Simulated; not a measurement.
# Convergence of a linear-scaling basis for V/W superlattice along [001] (64 atoms), part 2 of 2

Wanted: errors and times of a linear-scaling basis for V/W superlattice along [001] (64 atoms). A setting counts as converged where the r.m.s. difference of forces stays under 1 % of the r.m.s. force.

Kohn-Sham DFT, PBE, PAW (set soft_2), plane waves.

The cell: 32 V and 32 W. The host structure and its lattice constant were typed by rule, without a check against the phase diagram. No spin–orbit coupling is included.

So far. Step 3 (Support functions low): Forces differ from the reference by 0.79 meV/Å r.m.s., 0.23 % of their size, well within a tolerance of 1 %; the energy by -1.7 meV/atom. Step 4 (Support functions medium): Forces differ from the reference by 0.82 meV/Å r.m.s., 0.24 % of their size, well within a tolerance of 1 %; the energy by -1.7 meV/atom.

### 6. Support functions medium, radius 3.31 Å

Level of this step: Kohn-Sham DFT, PBE, PAW (set soft_2), localised support functions (medium).

The radius confines each support function; a larger one gives more freedom and more work per atom.

The input, input.yaml:

```yaml
crystal:
  lattice:
    - [6.195, 0.0, 0.0]
    - [0.0, 6.195, 0.0]
    - [0.0, 0.0, 24.78867]
  atoms:
    [... the 64 atom lines of step 2 ...]
kpoints:
  mp_grid: { grid: [3, 3, 1] }
hamiltonian:
  xc: pbe
scf:
  occupations: { method: cold, width: 0.15 }
  eigensolver: { kind: { support_functions: { accuracy: medium, radius: 3.31 } } }
  mixing: { beta: 0.2 }
  max_iter: 150
output:
  forces: true
  eigenvalues: true
```

Command:

```bash
$ dft run input.yaml --threads 8 --pin off --max-ram 15872MiB --backend cpu --events-out ev --progress --plain --runs-dir out
```

Numbers of over 12 decimals in the logs are rounded to 6 here.

The log of the run:

```text
Warning: scf.eigensolver.kind.support_functions: disabling space-group detection — the functions' gradient is summed over unrotated k-points, so no spatial operation reduces the k-mesh or symmetrises the density; time reversal is kept, so that k and −k are solved as one point where they differ and the mesh holds both, and exact exchange and, on two spinor components, a DFT+U term hold to it where the run has them: [...]
settings of this run that can trade accuracy for cost: scf.eigensolver.kind.support_functions [...]
Engine: dft, aarch64-unknown-linux-gnu
Pseudopotentials: kind: paw
Pseudopotential: V, paw, valence charge 13, recommended cutoff 420 eV (normal), V.paw
Pseudopotential: W, paw, valence charge 14, recommended cutoff 420 eV (normal), W.paw
[... 5 lines on functional and potentials left out ...]
Error: SCF: the radius of support functions is under 3.58 Å, the least for these sites at the functions' level (scf.eigensolver.kind.support_functions.accuracy). Use scf.eigensolver.kind: auto, or type scf.eigensolver.kind.support_functions.radius at least as long, [...]
```

Run time: 3.1 s. Hardware: 8 threads of Arm Neoverse N1, shared host; peak memory 0.29 GiB.

The program refuses radii under 3.58 Å for these atoms at this level.

### 7. Support functions medium, radius 3.54 Å

The radius confines each support function; a larger one gives more freedom and more work per atom.

input.yaml, the sections that differ from step 6:

```yaml
scf:
  occupations: { method: cold, width: 0.15 }
  eigensolver: { kind: { support_functions: { accuracy: medium, radius: 3.54 } } }
  mixing: { beta: 0.2 }
  max_iter: 150
# crystal, kpoints, hamiltonian, output: as in step 6
```

The log of the run:

```text
Warning: scf.eigensolver.kind.support_functions: disabling space-group detection — the functions' gradient is summed over unrotated k-points, so no spatial operation reduces the k-mesh or symmetrises the density; time reversal is kept, so that k and −k are solved as one point where they differ and the mesh holds both, and exact exchange and, on two spinor components, a DFT+U term hold to it where the run has them: [...]
settings of this run that can trade accuracy for cost: scf.eigensolver.kind.support_functions [...]
Engine: dft, aarch64-unknown-linux-gnu
Pseudopotentials: kind: paw
Pseudopotential: V, paw, valence charge 13, recommended cutoff 420 eV (normal), V.paw
Pseudopotential: W, paw, valence charge 14, recommended cutoff 420 eV (normal), W.paw
[... 5 lines on functional and potentials left out ...]
Error: SCF: the radius of support functions is under 3.58 Å, the least for these sites at the functions' level (scf.eigensolver.kind.support_functions.accuracy). Use scf.eigensolver.kind: auto, or type scf.eigensolver.kind.support_functions.radius at least as long, [...]
```

Elapsed: 3 s, on 8 threads; peak memory 0.29 GiB.

The program refuses radii under 3.58 Å for these atoms at this level.

Runs without a result: support functions medium, radius 3.01 Å (error); support functions medium, radius 3.31 Å (error); support functions medium, radius 3.54 Å (error).

### 8. The ladder side by side

Each row is set against the plane-wave reference (Kohn-Sham DFT, PBE, PAW (set soft_2), plane waves; r.m.s. force component 0.340 eV/Å). Energies are set beside the reference only for runs with its functional, potentials and electron count. Times are for 8 threads of Arm Neoverse N1, shared host. The reference's time includes the DOS, ELF, the stress and grids, which some other runs skip.

```
                     run  Δ force, r.m.s. (meV/Å)  share of r.m.s. force (%)  Δ energy (meV/atom)  cycles     time  host memory (GiB)
               reference                        -                          -                    -       9  6.8 min                9.4
   support functions low                    0.792                      0.233                -1.65      18    9 min                3.5
support functions medium                    0.822                      0.242                -1.65      22  7.4 min                3.5
```

### 9. What the reference run shows

The comparisons rest on this run, so its electronic structure is set out here.

Length of the force by element:

```csv
element,coordination,atoms,mean length of the force (eV/Å),spread,least,most
V,all,32,0.308,0.174,0.0634,0.784
W,all,32,0.689,0.309,0.177,1.43
```

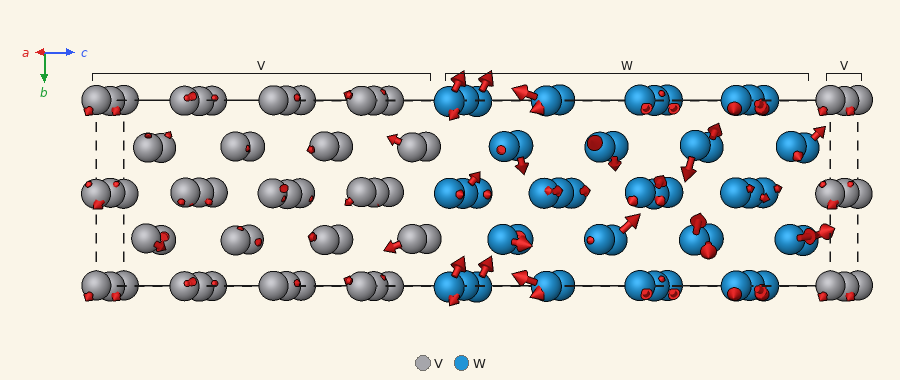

Forces as arrows; the longest in the cell is 1.43 eV/Å. Some periodic images of atoms are drawn too.

By region:

```csv
region,atoms,mean length of the force (eV/Å)
V,32,0.308
W,32,0.689
```

States in the cell by windows of 1 eV, zero at the Fermi level; the larger projections on atomic orbitals stand beside the total:

```csv
from (eV),to (eV),total,W d,V d,W s,V s
-18,-10,0.0,0.0,0.0,0.0,0.0
-10,-9,0.2,0.0,0.0,0.2,0.0
-9,-8,1.8,0.0,0.0,1.7,0.0
-8,-7,2.9,0.2,0.0,2.4,0.2
-7,-6,9.0,2.7,0.0,5.3,0.7
-6,-5,24.2,14.8,0.3,6.0,2.6
-5,-4,32.1,22.5,1.0,4.1,3.8
-4,-3,43.0,30.1,4.4,1.2,6.3
-3,-2,70.0,37.3,22.9,1.4,6.6
-2,-1,76.4,34.3,33.7,2.8,2.5
-1,0,89.4,16.3,63.1,2.0,2.8
0,1,43.5,13.6,24.7,0.6,1.5
1,2,67.7,26.0,38.7,0.5,0.3
```

The stored curve holds about 349 of the 864 electrons; the rest, give or take the few that broadening carries across the Fermi level, lie in deeper levels below its range.

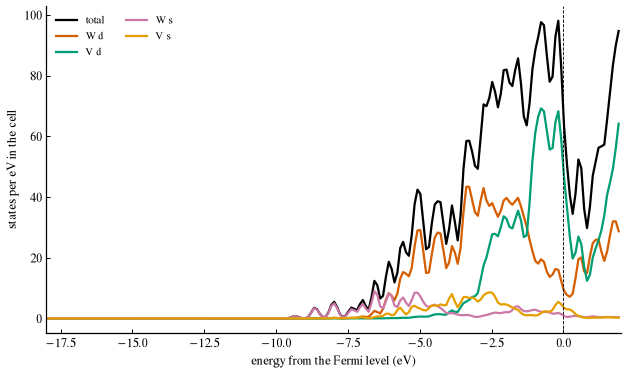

Total and projected density of states, with the broadening of the input.

The levels nearest the highest filled one (over half full), pooled over k-points and spins:

| level less the highest filled one (eV) | occupation |
| --- | --- |
| -0.0282 | 1.40 |
| -0.025 | 1.37 |
| -0.0194 | 1.31 |
| -0.0049 | 1.17 |
| -1.0e-4 | 1.12 |
| 0 | 1.12 |
| 0.0192 | 0.93 |
| 0.0212 | 0.91 |
| 0.0423 | 0.717 |
| 0.0461 | 0.685 |
| 0.0642 | 0.54 |
| 0.065 | 0.534 |

Planar average of the electrostatic potential energy along the normal, with the Fermi level as zero, after a running mean with a triangular window 4 Å wide at its base:

```csv
height (Å),potential energy (eV)
0.0,-8.16
1.0,-7.24
1.9,-7.20
2.9,-7.31
4.0,-7.35
5.0,-7.31
5.9,-7.28
6.9,-7.24
7.8,-7.34
8.8,-7.35
9.9,-7.75
10.9,-9.56
11.8,-11.76
12.8,-12.49
13.8,-12.75
14.7,-12.79
15.8,-12.88
16.8,-13.10
17.8,-12.83
18.7,-12.93
19.7,-12.94
20.7,-12.69
21.8,-12.79
22.7,-12.15
23.7,-10.39
24.7,-8.39
```

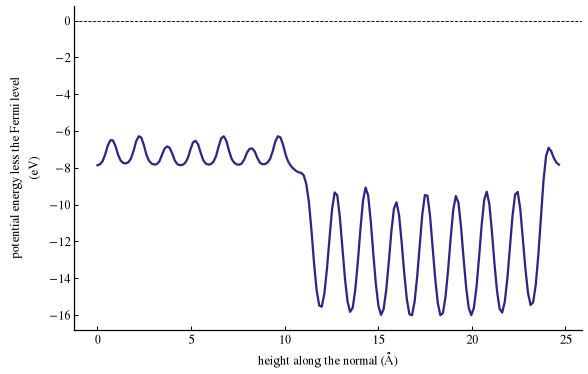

Planar average of the electrostatic potential energy; the dashed line is the Fermi level.

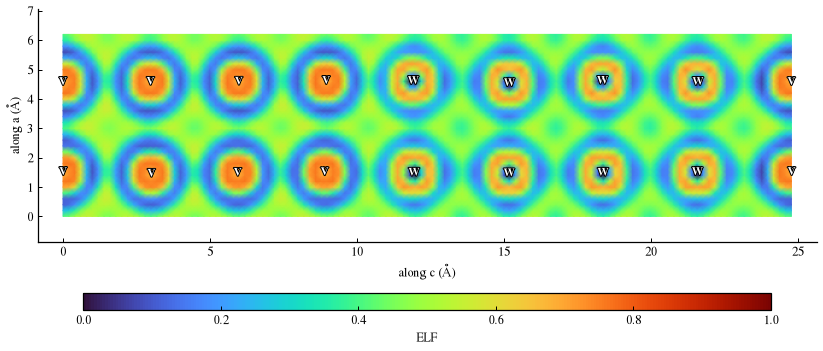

ELF in the ca plane at fractional y = 0.000, with atoms of V and W within 0.2 Å of it. It is the smooth field of the valence electrons, not physical close to the nuclei. The map starts off the cell's origin, so that atoms lie inside it.

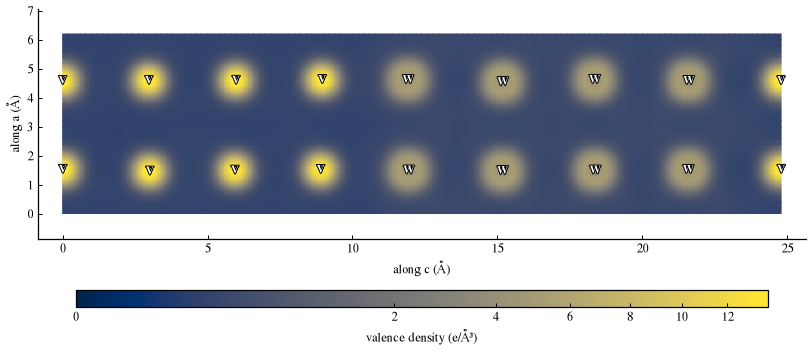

Valence density in the ca plane at fractional y = 0.000, with atoms of V and W within 0.2 Å of it. It is the smooth field of the valence electrons, not physical close to the nuclei. The map starts off the cell's origin, so that atoms lie inside it. The colour scale is stretched toward low values.

Within 0.4 eV of the Fermi level the largest share is V d (74 % of the projected weight).

### 10. Structure statistics

These statistics describe the geometry on which the runs were made.

Density 13.1 g/cm³, 14.86 Å³ an atom.

Pair distribution functions g(r), in bins of 0.2 Å:

| r (Å) | total | V-V | V-W | W-W |
| --- | --- | --- | --- | --- |
| 2.50 | 0.08 | 0.33 | 0.00 | 0.00 |
| 2.70 | 6.49 | 11.44 | 1.65 | 11.21 |
| 2.90 | 0.38 | 1.26 | 0.13 | 0.00 |
| 3.10 | 2.93 | 5.65 | 0.42 | 5.22 |
| 3.30 | 0.39 | 0.00 | 0.07 | 1.42 |
| 3.50 | 0.00 | 0.00 | 0.00 | 0.00 |
| 3.70 | 0.00 | 0.00 | 0.00 | 0.00 |
| 3.90 | 0.00 | 0.00 | 0.00 | 0.00 |
| 4.10 | 0.00 | 0.00 | 0.00 | 0.00 |
| 4.30 | 2.35 | 5.67 | 0.86 | 2.02 |
| 4.50 | 1.35 | 0.64 | 0.37 | 4.00 |
| 4.70 | 0.00 | 0.00 | 0.00 | 0.00 |
| 4.90 | 0.58 | 1.85 | 0.24 | 0.00 |
| 5.10 | 3.96 | 6.81 | 1.64 | 5.77 |
| 5.30 | 1.82 | 2.55 | 0.93 | 2.88 |
| 5.50 | 0.65 | 0.00 | 0.25 | 2.12 |
| 5.70 | 0.00 | 0.00 | 0.00 | 0.00 |
| 5.90 | 0.10 | 0.31 | 0.04 | 0.00 |
| 6.10 | 0.68 | 1.26 | 0.10 | 1.24 |
| 6.30 | 0.07 | 0.00 | 0.13 | 0.00 |
| 6.50 | 0.20 | 0.36 | 0.09 | 0.28 |
| 6.70 | 2.46 | 5.14 | 1.54 | 1.64 |
| 6.90 | 2.96 | 3.54 | 1.35 | 5.58 |
| 7.10 | 0.54 | 0.00 | 0.36 | 1.44 |
| 7.30 | 0.13 | 0.42 | 0.04 | 0.01 |
| 7.50 | 1.24 | 2.89 | 0.90 | 0.26 |
| 7.70 | 1.20 | 0.58 | 0.77 | 2.67 |
| 7.90 | 0.63 | 1.22 | 0.51 | 0.30 |

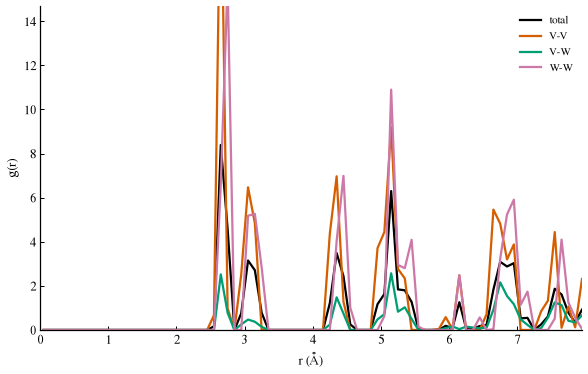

Pair distribution functions, with peaks cut at 14.

Local excerpt of 9 atoms (numbers count through the whole input) about W63, which bears the longest force; x, y, z are measured from there.

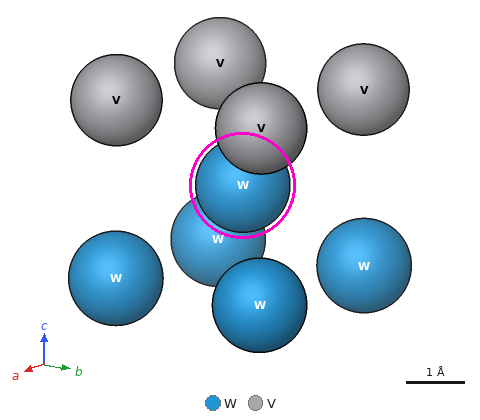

The atoms of the table, within 2.8 Å (arrows a, b, c point along x, y, z); some may hide others; the central atom is ringed.

| atom | x | y | z | distance (Å) | Fx | Fy | Fz (eV/Å) |
| --- | --- | --- | --- | --- | --- | --- | --- |
| W63 | 0.00 | 0.00 | 0.00 | 0.00 | 0.92 | -0.34 | 1.05 |
| W51 | -1.52 | 1.52 | -1.56 | 2.65 | 0.65 | 0.29 | 0.04 |
| V1 | -1.52 | 1.50 | 1.63 | 2.69 | 0.24 | 0.28 | -0.16 |
| W57 | -1.51 | -1.59 | -1.57 | 2.70 | -0.11 | -0.08 | 0.27 |
| W55 | 1.61 | 1.50 | -1.57 | 2.70 | -0.53 | 0.17 | 0.30 |
| V3 | -1.51 | -1.56 | 1.62 | 2.71 | 0.11 | -0.15 | -0.10 |
| W60 | 1.60 | -1.58 | -1.58 | 2.75 | 0.03 | 0.11 | 0.36 |
| V2 | 1.61 | 1.53 | 1.63 | 2.76 | -0.22 | -0.17 | -0.25 |
| V6 | 1.56 | -1.59 | 1.63 | 2.77 | 0.25 | 0.34 | -0.32 |

### 11. What came out

```yaml
free_energy_per_atom: -6648.6040 eV/atom
density: 13.11 g/cm³
pressure: 2.121 GPa
r_m_s_force_component: 0.3403 eV/Å
wall_time_of_the_3_dft_runs: 23 min
```

**Reading.** Against plane waves at 420 eV, the forces differ by 0.82 meV/Å (0.24 %) with support functions medium. Differences between support functions and plane waves include what basis error the plane-wave run still has.

47 levels are partly filled, by over 2 % (on the run's k-points), as in a metal.

Caveats: The geometry was built by rule, was displaced at random and isn't relaxed at this level: its force components are 0.34 eV/Å r.m.s. The stress is far from hydrostatic: its diagonal is 3.4, 3.4, -0.5 GPa, compression counted positive. The pressure of 2.1 GPa belongs to a cell and atoms that aren't relaxed at this level.

[Logs are printed without paths, hosts, clocks, repeated set-up lines and the standing remarks that a program may print on its own settings, such as how far it seeks lower states.]

[Hosts, paths, dates, database ids (printed as entryN), source tags and the programs' standing remarks are cut or masked in the printed files.]
